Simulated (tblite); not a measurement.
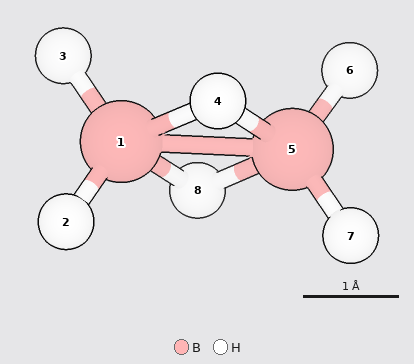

**Figure 1.** The structure as given in the input (ball-and-stick view, seen at a tilt; atoms are numbered from 1 in the order of the input). Bond lengths as drawn: B–B 1.81 Å and B–H 1.17 to 1.32 Å.

## Geometry relaxation, with input and output: B2H6

System: B2H6.
Method: GFN2-xTB geometry optimisation, gas phase (tblite 0.8.0).

**The input**
```
{"job": {"xc": "GFN2-xTB", "basis": "xTB", "kind": "relax"}, "charge": 0, "multiplicity": 1}
B      0.520500    -0.654900     0.358900
H      1.342900    -1.180200    -0.279400
H      0.370500    -0.998300     1.475900
H      0.628400     0.658400     0.275300
B     -0.514300     0.650100    -0.355800
H     -1.353400     1.184400     0.263500
H     -0.360300     0.997200    -1.479300
H     -0.625200    -0.647300    -0.283800
```

The first line tells a small driver script what to run in tblite; the rest is the geometry in Å.

Hardware: 1 CPU thread, shared host.

Command:
```bash
OMP_NUM_THREADS=1 python <driver script> task.json out
```

**Log**
```
step      E/eV     max force
  0    -149.79406    0.333
  1    -149.79682    0.101
  2    -149.79730    0.054
  3    -149.79747    0.038
  4    -149.79768    0.036
  5    -149.79776    0.027
  6    -149.79780    0.012
  7    -149.79781    0.013
  8    -149.79782    0.011
  9    -149.79784    0.009
 10    -149.79784    0.006
 11    -149.79785    0.004
 12    -149.79785    0.005
 13    -149.79785    0.005
 14    -149.79785    0.005
 15    -149.79785    0.005
 16    -149.79785    0.004
 17    -149.79786    0.003
```

**Trajectory as extended XYZ (Å, eV, eV/Å), 12 frames, from step=0 to step=17**
```
8
Properties=species:S:1:pos:R:3:forces:R:3 step=0 energy=-149.79406
B     0.5205   -0.6549    0.3589   -0.1930   0.1310   0.1350
H     1.3429   -1.1802   -0.2794    0.1440  -0.0830  -0.0700
H     0.3705   -0.9983    1.4759    0.0310   0.0300  -0.0950
H     0.6284    0.6584    0.2753    0.0320  -0.0440   0.0610
B    -0.5143    0.6501   -0.3558    0.0780   0.0980  -0.3090
H    -1.3534    1.1844    0.2635   -0.0220   0.0090   0.0520
H    -0.3603    0.9972   -1.4793   -0.0450  -0.0820   0.2220
H    -0.6252   -0.6473   -0.2838   -0.0260  -0.0570   0.0040
8
Properties=species:S:1:pos:R:3:forces:R:3 step=1 energy=-149.79682
B     0.5177   -0.6531    0.3609   -0.0620   0.0650  -0.0150
H     1.3450   -1.1813   -0.2804    0.0420  -0.0190   0.0070
H     0.3709   -0.9979    1.4745    0.0130   0.0180  -0.0310
H     0.6289    0.6577    0.2762    0.0230  -0.0340   0.0510
B    -0.5132    0.6515   -0.3602    0.0040   0.0580  -0.0830
H    -1.3537    1.1845    0.2642    0.0240  -0.0140   0.0060
H    -0.3609    0.9960   -1.4761   -0.0200  -0.0330   0.0630
H    -0.6256   -0.6481   -0.2838   -0.0240  -0.0410   0.0010
8
Properties=species:S:1:pos:R:3:forces:R:3 step=3 energy=-149.79747
B     0.5156   -0.6508    0.3599    0.0020   0.0050  -0.0380
H     1.3464   -1.1818   -0.2798   -0.0040   0.0120   0.0300
H     0.3714   -0.9971    1.4732    0.0030   0.0190  -0.0220
H     0.6298    0.6564    0.2783    0.0080  -0.0150   0.0320
B    -0.5130    0.6534   -0.3625   -0.0010  -0.0050   0.0290
H    -1.3527    1.1840    0.2645    0.0160  -0.0020   0.0040
H    -0.3617    0.9949   -1.4744   -0.0050   0.0020  -0.0320
H    -0.6266   -0.6497   -0.2837   -0.0190  -0.0160  -0.0030
8
Properties=species:S:1:pos:R:3:forces:R:3 step=4 energy=-149.79768
B     0.5147   -0.6496    0.3582    0.0110  -0.0180  -0.0100
H     1.3469   -1.1816   -0.2784   -0.0040   0.0130   0.0160
H     0.3717   -0.9960    1.4718   -0.0020   0.0180  -0.0200
H     0.6305    0.6553    0.2804   -0.0010  -0.0010   0.0150
B    -0.5130    0.6541   -0.3626    0.0120  -0.0270   0.0210
H    -1.3517    1.1837    0.2647    0.0010   0.0100   0.0120
H    -0.3622    0.9945   -1.4748   -0.0030   0.0060  -0.0300
H    -0.6278   -0.6509   -0.2838   -0.0130   0.0000  -0.0040
8
Properties=species:S:1:pos:R:3:forces:R:3 step=6 energy=-149.79780
B     0.5144   -0.6495    0.3568    0.0020  -0.0110   0.0050
H     1.3473   -1.1811   -0.2771    0.0100   0.0020  -0.0050
H     0.3718   -0.9946    1.4702   -0.0070   0.0070  -0.0010
H     0.6308    0.6545    0.2823   -0.0070   0.0050   0.0020
B    -0.5125    0.6535   -0.3622    0.0030  -0.0110  -0.0050
H    -1.3510    1.1839    0.2654    0.0060   0.0050   0.0070
H    -0.3627    0.9944   -1.4759   -0.0030  -0.0020   0.0010
H    -0.6291   -0.6517   -0.2841   -0.0040   0.0060  -0.0040
8
Properties=species:S:1:pos:R:3:forces:R:3 step=7 energy=-149.79781
B     0.5145   -0.6497    0.3567    0.0000  -0.0040   0.0010
H     1.3475   -1.1809   -0.2771    0.0110  -0.0010  -0.0060
H     0.3716   -0.9943    1.4699   -0.0070   0.0030   0.0050
H     0.6307    0.6546    0.2826   -0.0070   0.0020   0.0000
B    -0.5123    0.6531   -0.3622   -0.0020  -0.0020  -0.0060
H    -1.3508    1.1841    0.2657    0.0100   0.0010   0.0030
H    -0.3628    0.9943   -1.4761   -0.0030  -0.0030   0.0060
H    -0.6293   -0.6517   -0.2842   -0.0020   0.0040  -0.0030
8
Properties=species:S:1:pos:R:3:forces:R:3 step=9 energy=-149.79784
B     0.5146   -0.6504    0.3566    0.0010   0.0060  -0.0040
H     1.3485   -1.1808   -0.2772    0.0040   0.0000  -0.0010
H     0.3709   -0.9937    1.4699   -0.0050  -0.0030   0.0060
H     0.6301    0.6547    0.2830   -0.0040  -0.0030  -0.0030
B    -0.5123    0.6525   -0.3624   -0.0050   0.0070   0.0000
H    -1.3498    1.1844    0.2663    0.0090  -0.0020   0.0000
H    -0.3632    0.9941   -1.4761   -0.0020  -0.0030   0.0030
H    -0.6298   -0.6514   -0.2846    0.0020  -0.0020  -0.0010
8
Properties=species:S:1:pos:R:3:forces:R:3 step=10 energy=-149.79784
B     0.5147   -0.6504    0.3565    0.0010   0.0050  -0.0020
H     1.3490   -1.1807   -0.2773    0.0000   0.0010   0.0020
H     0.3706   -0.9935    1.4700   -0.0030  -0.0030   0.0020
H     0.6298    0.6547    0.2831   -0.0020  -0.0040  -0.0040
B    -0.5124    0.6524   -0.3625   -0.0020   0.0050   0.0020
H    -1.3493    1.1844    0.2664    0.0040   0.0000   0.0010
H    -0.3633    0.9939   -1.4760   -0.0010  -0.0020  -0.0010
H    -0.6300   -0.6514   -0.2847    0.0030  -0.0030  -0.0010
8
Properties=species:S:1:pos:R:3:forces:R:3 step=12 energy=-149.79785
B     0.5148   -0.6503    0.3564    0.0000   0.0000   0.0020
H     1.3492   -1.1806   -0.2772   -0.0010   0.0020   0.0030
H     0.3702   -0.9935    1.4701   -0.0020  -0.0010  -0.0030
H     0.6296    0.6545    0.2829    0.0010  -0.0010  -0.0030
B    -0.5125    0.6525   -0.3625    0.0020  -0.0010   0.0000
H    -1.3488    1.1845    0.2667   -0.0010   0.0020   0.0040
H    -0.3635    0.9938   -1.4760   -0.0010   0.0000  -0.0020
H    -0.6299   -0.6515   -0.2849    0.0030  -0.0010  -0.0010
8
Properties=species:S:1:pos:R:3:forces:R:3 step=13 energy=-149.79785
B     0.5148   -0.6502    0.3564   -0.0010  -0.0020   0.0030
H     1.3493   -1.1805   -0.2771   -0.0010   0.0020   0.0030
H     0.3700   -0.9936    1.4700   -0.0010   0.0000  -0.0030
H     0.6295    0.6543    0.2828    0.0030   0.0010  -0.0020
B    -0.5125    0.6526   -0.3625    0.0020  -0.0030  -0.0010
H    -1.3487    1.1846    0.2669   -0.0020   0.0020   0.0040
H    -0.3636    0.9937   -1.4761   -0.0010   0.0010  -0.0020
H    -0.6298   -0.6516   -0.2850    0.0020   0.0000  -0.0010
8
Properties=species:S:1:pos:R:3:forces:R:3 step=15 energy=-149.79785
B     0.5148   -0.6501    0.3565   -0.0020  -0.0020   0.0000
H     1.3495   -1.1802   -0.2768    0.0010   0.0000   0.0010
H     0.3696   -0.9936    1.4699    0.0000   0.0000   0.0000
H     0.6295    0.6542    0.2824    0.0040   0.0030   0.0000
B    -0.5125    0.6526   -0.3625   -0.0010  -0.0010  -0.0010
H    -1.3484    1.1848    0.2674    0.0000   0.0000   0.0000
H    -0.3639    0.9936   -1.4763   -0.0020   0.0010   0.0010
H    -0.6295   -0.6518   -0.2852    0.0000   0.0010  -0.0010
8
Properties=species:S:1:pos:R:3:forces:R:3 step=17 energy=-149.79786
B     0.5146   -0.6502    0.3565    0.0000   0.0010  -0.0020
H     1.3496   -1.1800   -0.2765    0.0010  -0.0020   0.0010
H     0.3693   -0.9937    1.4698   -0.0010   0.0000   0.0020
H     0.6297    0.6543    0.2821    0.0020   0.0010  -0.0010
B    -0.5126    0.6525   -0.3626   -0.0010   0.0020   0.0010
H    -1.3482    1.1849    0.2677    0.0010  -0.0020  -0.0020
H    -0.3642    0.9936   -1.4763   -0.0020   0.0010   0.0010
H    -0.6293   -0.6519   -0.2854   -0.0010   0.0000  -0.0010
```

**Key numbers**

- outcome: converged
- total energy: −149.7979 eV
- peak memory: 0.17 GiB

Timing: the GFN2-xTB geometry optimisation behind this (8 atoms in its input) took 0.17 s on one thread of Intel Xeon Platinum 8259CL. The machine was shared, so the time is rough.
